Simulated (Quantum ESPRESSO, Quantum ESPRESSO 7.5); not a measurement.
**2H-WTe2, 1 layer against a metal electrode, stepped through the charge of the slab**

What law, if any, do the results for 2H-WTe2, 1 layer against a metal electrode follow against the charge of the slab?

Program: Quantum ESPRESSO 7.5. Level of theory: plane-wave DFT, PBE, GBRV ultrasoft pseudopotentials (geometry by pw.x at PBE-D3(BJ), GBRV ultrasoft). Results are calculated unless marked as measured.

### Step 1. Starting point

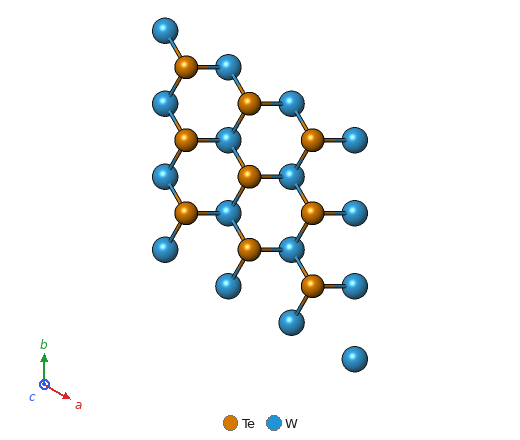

The starting structure, seen from above (tellurium orange, tungsten blue). 3×3×1 cells are drawn. Bonds to atoms that aren't drawn are left out. Some periodic images of atoms are drawn too.

The cell holds 3 atoms: 2 Te and 1 W. Its edges and angles: a = 3.550 Å, b = 3.550 Å, c = 19.984 Å, α = 90.0°, β = 90.0°, γ = 120.0°. It derives from WTe2. Vacuum lies along c.

Set-up: The slab is relaxed neutral under PBE-D3(BJ), then held. ESM with bc3: vacuum below and a metal electrode about 6 Å above the top atoms. Fermi-Dirac smearing of 0.004 Ry and a dense mesh. Charges are set per cell from the starting area.

Members 2, 3, 4.5, 6, 7 and 8 took the same steps and show in the table alone.

### Step 2. Relaxing cell and ions of the reference

What the set-up leaves free in this member is relaxed.

Contents of ref.relax.in:

```
&control
  prefix = 'ref.relax'
  outdir = './out'
  pseudo_dir = './pseudo'
  nstep = 80
  forc_conv_thr = 0.0004
  calculation = 'vc-relax'
  etot_conv_thr = 1e-06
/
&system
  ibrav = 0
  nat = 3
  ntyp = 2
  ecutwfc = 50
  ecutrho = 250
  vdw_corr = 'grimme-d3'
  dftd3_version = 4
  occupations = 'smearing'
  smearing = 'fd'
  degauss = 0.004
/
&electrons
  conv_thr = 1e-09
  mixing_beta = 0.4
  electron_maxstep = 120
  mixing_mode = 'plain'
/
&ions
/
&cell
  cell_dofree = '2Dxy'
  press_conv_thr = 0.3
/
ATOMIC_SPECIES
  Te  127.6000  te_pbe_v1.uspp.F.UPF
  W   183.8400  w_pbe_v1.2.uspp.F.UPF
CELL_PARAMETERS angstrom
  3.55000000000000 0.00000000000000 0.00000000000000
  -1.77500000000000 3.07439018343476 0.00000000000000
  0.00000000000000 0.00000000000000 19.98363184376602
ATOMIC_POSITIONS crystal
  Te  0.333333333300 0.666666666700 0.400327631261
  W   0.000000000000 0.000000000000 0.500000000000
  Te  0.333333333300 0.666666666700 0.599672368739
K_POINTS automatic
  12 12 1 0 0 0
```

On the command line:

```console
$ OMP_NUM_THREADS=1 mpirun -n 4 pw.x -nk 4 -in ref.relax.in > ref.relax.out
```

The program printed:

```text
Program PWSCF v.7.5 starts
[citation notice left out]

     Parallel version (MPI & OpenMP), running on       4 processor cores
     Number of MPI processes:                 4
     Threads/MPI process:                     1

     MPI processes distributed on     1 nodes
[...]
Current dimensions of program PWSCF are:
     Max number of different atomic species (ntypx) = 10
     Max number of k-points (npk) =  40000
     Max angular momentum in pseudopotentials (lmaxx) =  4
     Message from routine setup:
     using ibrav=0 with symmetry is DISCOURAGED, use correct ibrav instead

     K-points division:     npool     =       4
     Subspace diagonalization in iterative solution of the eigenvalue problem:
     a serial algorithm will be used

     G-vector sticks info
     --------------------
     sticks:   dense  smooth     PW     G-vecs:    dense   smooth      PW
     Sum         769     613    187                98207    70105   11283

     Using Slab Decomposition

     bravais-lattice index     =            0
     lattice parameter (alat)  =       6.7085  a.u.
     unit-cell volume          =    1471.8324 (a.u.)^3
     number of atoms/cell      =            3
     number of atomic types    =            2
     number of electrons       =        26.00
     number of Kohn-Sham states=           17
     kinetic-energy cutoff     =      50.0000  Ry
     charge density cutoff     =     250.0000  Ry
     scf convergence threshold =      1.0E-09
     mixing beta               =       0.4000
     number of iterations used =            8  plain     mixing
     energy convergence thresh.=      1.0E-06
     force convergence thresh. =      4.0E-04
     press convergence thresh. =      3.0E-01
     Exchange-correlation= SLA  PW   PBE  PBE
                           (   1   4   3   4   0   0   0)
     nstep                     =           80

     celldm(1)=   6.708528  celldm(2)=   0.000000  celldm(3)=   0.000000
     celldm(4)=   0.000000  celldm(5)=   0.000000  celldm(6)=   0.000000

     crystal axes: (cart. coord. in units of alat)
               a(1) = (   1.000000   0.000000   0.000000 )
               a(2) = (  -0.500000   0.866025   0.000000 )
               a(3) = (   0.000000   0.000000   5.629192 )

     reciprocal axes: (cart. coord. in units 2 pi/alat)
               b(1) = (  1.000000  0.577350 -0.000000 )
               b(2) = (  0.000000  1.154701  0.000000 )
               b(3) = (  0.000000 -0.000000  0.177645 )

     PseudoPot. # 1 for Te read from file:
     ./pseudo/te_pbe_v1.uspp.F.UPF
     Pseudo is Ultrasoft + core correction, Zval =  6.0
     Generated by new atomic code, or converted to UPF format
     Using radial grid of  891 points,  5 beta functions with:
                l(1) =   0
                l(2) =   0
                l(3) =   1
                l(4) =   1
                l(5) =   2
     Q(r) pseudized with  6 coefficients,  rinner =    1.800   1.800   1.800
                                                       1.800   1.800

     PseudoPot. # 2 for W  read from file:
     ./pseudo/w_pbe_v1.2.uspp.F.UPF
     Pseudo is Ultrasoft + core correction, Zval = 14.0
     Generated by new atomic code, or converted to UPF format
     Using radial grid of  923 points,  8 beta functions with:
                l(1) =   0
                l(2) =   0
                l(3) =   0
                l(4) =   1
                l(5) =   1
                l(6) =   2
                l(7) =   2
                l(8) =   3
     Q(r) pseudized with  6 coefficients,  rinner =    1.350   1.350   1.350
                                                       1.350   1.350   1.350
                                                       1.350

     atomic species   valence    mass     pseudopotential
     Te                6.00   127.60000     Te( 1.00)
     W                14.00   183.84000     W ( 1.00)

     12 Sym. Ops. (no inversion) found

   Cartesian axes

     site n.     atom                  positions (alat units)
         1        Te     tau(   1) = (  -0.0000000   0.5773503   2.2535211  )
         2        W      tau(   2) = (   0.0000000   0.0000000   2.8145960  )
         3        Te     tau(   3) = (  -0.0000000   0.5773503   3.3756709  )

     --------------------------------------------
     DFT-D3 Dispersion Correction (3-body terms):
     --------------------------------------------
       Reference C6 values for interpolation:

         atom   Coordination number   C6
         Te         0.000           851.07
         Te         0.981           850.20
         Te         1.964           837.16
         W          0.000          1628.72
         W          1.929          1086.81
         W         10.915           796.19

       Values used:

         atom   Coordination number  R0_AB[au]  C6      C8
         Te         4.229            3.676    837.16  84978.05
         W          6.942            3.766    796.19 128250.55
         Te         4.229            3.676    837.16  84978.05

         Molecular C6 ( Ry / a.u.^6 ) =      7408.31

     number of k points=    19  Fermi-Dirac smearing, width (Ry)=  0.0040
                       cart. coord. in units 2pi/alat
        k(    1) = (   0.0000000   0.0000000   0.0000000), wk =   0.0138889
        k(    2) = (   0.0000000   0.0962250   0.0000000), wk =   0.0833333
        k(    3) = (   0.0000000   0.1924501   0.0000000), wk =   0.0833333
        k(    4) = (   0.0000000   0.2886751   0.0000000), wk =   0.0833333
        k(    5) = (   0.0000000   0.3849002   0.0000000), wk =   0.0833333
        k(    6) = (   0.0000000   0.4811252   0.0000000), wk =   0.0833333
        k(    7) = (   0.0000000  -0.5773503   0.0000000), wk =   0.0416667
        k(    8) = (   0.0833333   0.1443376   0.0000000), wk =   0.0833333
        k(    9) = (   0.0833333   0.2405626   0.0000000), wk =   0.1666667
        k(   10) = (   0.0833333   0.3367877   0.0000000), wk =   0.1666667
[...]
k(   19) = (   0.3333333   0.5773503   0.0000000), wk =   0.0277778

     Dense  grid:    98207 G-vectors     FFT dimensions: (  36,  36, 192)

     Smooth grid:    70105 G-vectors     FFT dimensions: (  32,  32, 180)

     Estimated max dynamical RAM per process >     245.82 MB

     Estimated total dynamical RAM >     911.36 MB

     Initial potential from superposition of free atoms

     starting charge      25.8992, renormalised to      26.0000

     negative rho (up, down):  6.218E-02 0.000E+00
     Starting wfcs are   21 randomized atomic wfcs

     total cpu time spent up to now is        1.8 secs

[...]
atom    1 type  1   force =    -0.00000000   -0.00000000    0.06092548
     atom    2 type  2   force =     0.00000000    0.00000000    0.00000000
     atom    3 type  1   force =     0.00000000    0.00000000   -0.06092548

     Total force =     0.086162     Total SCF correction =     0.000005

     Computing stress (Cartesian axis) and pressure

     negative rho (up, down):  6.734E-02 0.000E+00
          total   stress  (Ry/bohr**3)                   (kbar)     P=      -27.65
  -0.00012623   0.00000000   0.00000000          -18.57        0.00        0.00
   0.00000000  -0.00012623  -0.00000000            0.00      -18.57       -0.00
  -0.00000000   0.00000000  -0.00031144           -0.00        0.00      -45.81

     Energy error            =      1.3E-02 Ry
     Gradient error          =      6.1E-02 Ry/Bohr
     Cell gradient error     =      1.9E+01 kbar

     number of scf cycles    =   2
     number of bfgs steps    =   1

     enthalpy           old  =    -212.2012537030 Ry
     enthalpy           new  =    -212.2140664515 Ry

     CASE: enthalpy          _new < enthalpy          _old

     new trust radius        =       0.0861056355 bohr
     new conv_thr            =       0.0000000010 Ry

     new unit-cell volume =   1446.25065 a.u.^3 (   214.31223 Ang^3 )
     density =      3.40178 g/cm^3

CELL_PARAMETERS (angstrom)
   3.519013693   0.000000000   0.000000000
  -1.759506846   3.047555254   0.000000000
   0.000000000   0.000000000  19.983631844

ATOMIC_POSITIONS (crystal)
Te               0.3333333333        0.6666666667        0.4046805935
W                0.0000000000        0.0000000000        0.5000000000
Te               0.3333333333        0.6666666667        0.5953194065

[...]
NEW-OLD atomic charge density approx. for the potential
     New effective cutoffs (rho, wfc):  253.92   50.87

     negative rho (up, down):  6.751E-02 0.000E+00

     total cpu time spent up to now is       45.5 secs

     per-process dynamical memory:    99.5 Mb

     Self-consistent Calculation

     iteration #  1     ecut=    50.00 Ry     beta= 0.40
     Davidson diagonalization with overlap
     ethr =  1.00E-06,  avg # of iterations =  7.3

     negative rho (up, down):  6.751E-02 0.000E+00

     total cpu time spent up to now is       48.4 secs

     total energy              =    -212.22317461 Ry
     estimated scf accuracy    <       0.00202559 Ry

[...]
iteration # 10     ecut=    50.00 Ry     beta= 0.40
[...]
negative rho (up, down):  6.750E-02 0.000E+00

[...]
End of self-consistent calculation

[...]
the Fermi energy is     1.2551 ev

!    total energy              =    -212.22398825 Ry
     estimated scf accuracy    <          4.8E-11 Ry
     smearing contrib. (-TS)   =      -0.00000033 Ry
     internal energy E=F+TS    =    -212.22398792 Ry

     The total energy is F=E-TS. E is the sum of the following terms:
     one-electron contribution =    -839.56955430 Ry
     hartree contribution      =     420.41480014 Ry
     xc contribution           =     -70.07799744 Ry
     ewald contribution        =     277.09096329 Ry
     DFT-D3 Dispersion         =      -0.08219961 Ry

     convergence has been achieved in  10 iterations

     negative rho (up, down):  6.750E-02 0.000E+00

     Forces acting on atoms (cartesian axes, Ry/au):

     atom    1 type  1   force =     0.00000000    0.00000000    0.03880638
     atom    2 type  2   force =    -0.00000000   -0.00000000    0.00000000
     atom    3 type  1   force =     0.00000000    0.00000000   -0.03880638

     Total force =     0.054881     Total SCF correction =     0.000015

     Computing stress (Cartesian axis) and pressure

     negative rho (up, down):  6.750E-02 0.000E+00
          total   stress  (Ry/bohr**3)                   (kbar)     P=      -16.49
  -0.00006975  -0.00000000   0.00000000          -10.26       -0.00        0.00
  -0.00000000  -0.00006975   0.00000000           -0.00      -10.26        0.00
   0.00000000   0.00000000  -0.00019669            0.00        0.00      -28.93

     Energy error            =      9.9E-03 Ry
     Gradient error          =      3.9E-02 Ry/Bohr
     Cell gradient error     =      1.0E+01 kbar

     number of scf cycles    =   3
     number of bfgs steps    =   2

     enthalpy           old  =    -212.2140664515 Ry
     enthalpy           new  =    -212.2239882524 Ry

     CASE: enthalpy          _new < enthalpy          _old

     new trust radius        =       0.1291584532 bohr
     new conv_thr            =       0.0000000010 Ry

     new unit-cell volume =   1428.74183 a.u.^3 (   211.71770 Ang^3 )
     density =      3.44347 g/cm^3

CELL_PARAMETERS (angstrom)
   3.497647618   0.000000000   0.000000000
  -1.748823809   3.029051691   0.000000000
   0.000000000   0.000000000  19.983631844

ATOMIC_POSITIONS (crystal)
Te               0.3333333333        0.6666666667        0.4081007781
W               -0.0000000000       -0.0000000000        0.5000000000
Te               0.3333333333        0.6666666667        0.5918992219

[...]
NEW-OLD atomic charge density approx. for the potential
     New effective cutoffs (rho, wfc):  257.00   51.50

     negative rho (up, down):  6.774E-02 0.000E+00

     total cpu time spent up to now is       66.5 secs

     per-process dynamical memory:    99.5 Mb

[...]
!    total energy              =    -212.22946613 Ry
[...]
Total force =     0.001239     Total SCF correction =     0.000003
[...]
number of bfgs steps    =   3
[...]
new trust radius        =       0.0070192374 bohr
[...]
!    total energy              =    -212.22952565 Ry
[...]
Total force =     0.002381     Total SCF correction =     0.000004
[...]
number of bfgs steps    =   4
[...]
new trust radius        =       0.0108199064 bohr
[...]
!    total energy              =    -212.22959437 Ry
[...]
Total force =     0.003989     Total SCF correction =     0.000003
[...]
number of bfgs steps    =   5
[...]
new trust radius        =       0.0119018970 bohr
[...]
!    total energy              =    -212.22966252 Ry
[...]
Total force =     0.003994     Total SCF correction =     0.000007
[...]
number of bfgs steps    =   6
[...]
new trust radius        =       0.0178528456 bohr
[...]
!    total energy              =    -212.22973174 Ry
[...]
Total force =     0.002296     Total SCF correction =     0.000007
[...]
number of bfgs steps    =   7
[...]
new trust radius        =       0.0071305569 bohr
[...]
!    total energy              =    -212.22974360 Ry
[...]
Total force =     0.000546     Total SCF correction =     0.000001
[...]
number of bfgs steps    =   8
[...]
new trust radius        =       0.0008684406 bohr
[...]
!    total energy              =    -212.22974413 Ry
[...]
Total force =     0.000119     Total SCF correction =     0.000001
[...]
Self-consistent Calculation

     iteration #  1     ecut=    50.00 Ry     beta= 0.40
     Davidson diagonalization with overlap
     ethr =  1.00E-06,  avg # of iterations = 13.1

     negative rho (up, down):  6.450E-02 0.000E+00

     total cpu time spent up to now is      199.7 secs

     total energy              =    -212.17459004 Ry
     estimated scf accuracy    <       0.17028951 Ry

[...]
iteration #  6
[key lines of the parts left out:]
total energy              =    -212.22963403 Ry
the Fermi energy is     1.2259 ev
convergence has been achieved in   6 iterations
```

Elapsed: 3.8 min, on 4 MPI ranks of Arm Neoverse V1, shared host; peak memory 1.1 GiB; 15 min of CPU time.

Relaxation path:

```csv
step,energy less that of the first step (eV),largest force (eV/Å),volume (Å³)
1,0.0000,2.0126,218.10
2,-0.1743,1.5665,216.24
3,-0.3093,0.9978,214.31
4,-0.3838,0.0225,211.72
5,-0.3847,0.0433,212.11
6,-0.3856,0.0725,212.72
7,-0.3865,0.0726,213.39
8,-0.3875,0.0417,214.39
9,-0.3876,0.0099,214.79
10,-0.3876,0.0022,214.77
11,-0.3868,0.0022,214.77
```

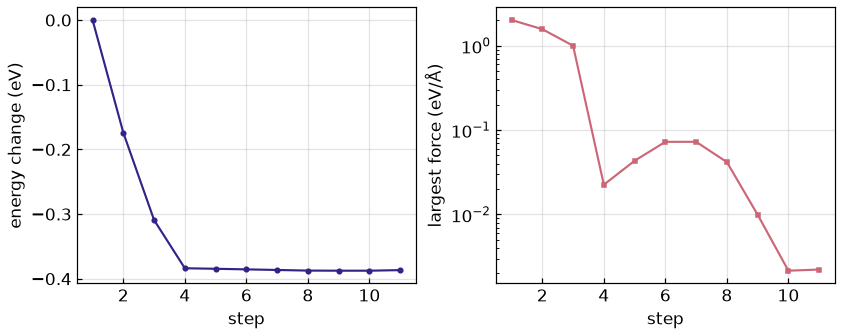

Energy and largest force along the relaxation.

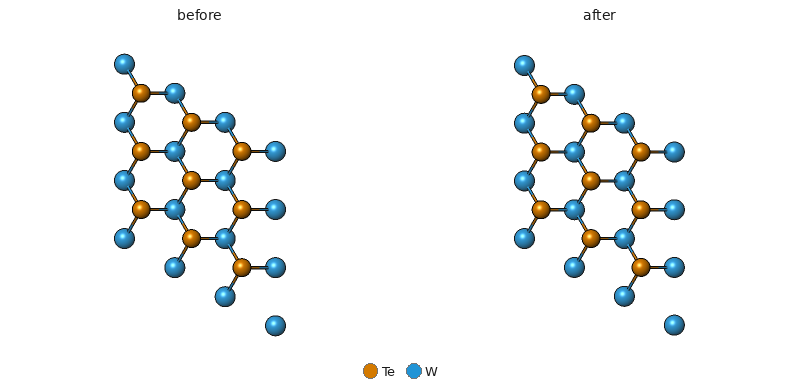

Before and after, at one scale. Bonds to atoms that aren't drawn are left out.

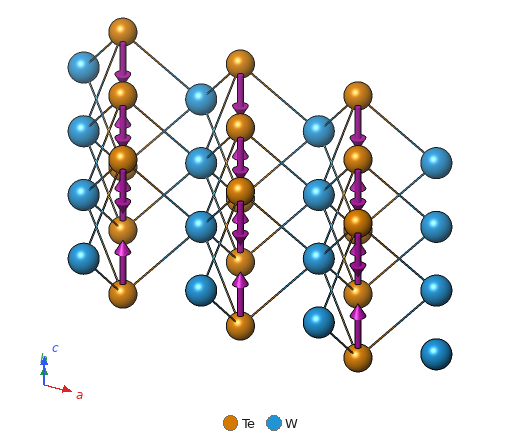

Displacements in the relaxation, exaggerated, measured against the changing cell; the longest in the cell stands for 0.16 Å. Bonds to atoms that aren't drawn are left out. 3×3×1 cells are drawn. Some periodic images of atoms are drawn too.

```csv
cell as run,before,after,change
a (Å),3.550,3.523,-0.8 %
b (Å),3.550,3.523,-0.8 %
```

The atoms that moved most (Å, along periodic axes as changes of fractional coordinates times the final cell, across vacuum about the mean position):

```csv
atom,dx,dy,dz,length
Te3,0.000,0.000,-0.164,0.164
Te1,0.000,0.000,0.164,0.164
```

Final coordinates:

```cif
data_structure
_symmetry_space_group_name_H-M 'P 1'
_symmetry_Int_Tables_number 1
_cell_length_a 3.5228
_cell_length_b 3.5228
_cell_length_c 19.9836
_cell_angle_alpha 90.000
_cell_angle_beta 90.000
_cell_angle_gamma 120.000
_cell_volume 214.77
loop_
_atom_site_label
_atom_site_type_symbol
_atom_site_fract_x
_atom_site_fract_y
_atom_site_fract_z
_atom_site_occupancy
Te1 Te 0.33333 0.66667 0.40854 1
W2 W 0.00000 0.00000 0.50000 1
Te3 Te 0.33333 0.66667 0.59146 1
```

 The last row is no step: it is a fresh SCF in the final cell with a new plane-wave basis, +1 meV from the row before.

Numbers from this step:

```
free energy  : -2887.5319 eV
Fermi energy : 1.226 eV
```

[end of part 1 of 3]

[Logs are printed without paths, hosts, clocks, repeated set-up lines and the standing remarks that a program may print on its own settings, such as how far it seeks lower states.]

[Hosts, paths, dates, database ids (printed as entryN), source tags and the programs' standing remarks are cut or masked in the printed files.]

[Maps of the electrostatic potential energy from the unnamed code leave out the sawtooth potential of an applied field or a dipole correction, so their vacuum need not be flat; planar profiles and work functions include it.]
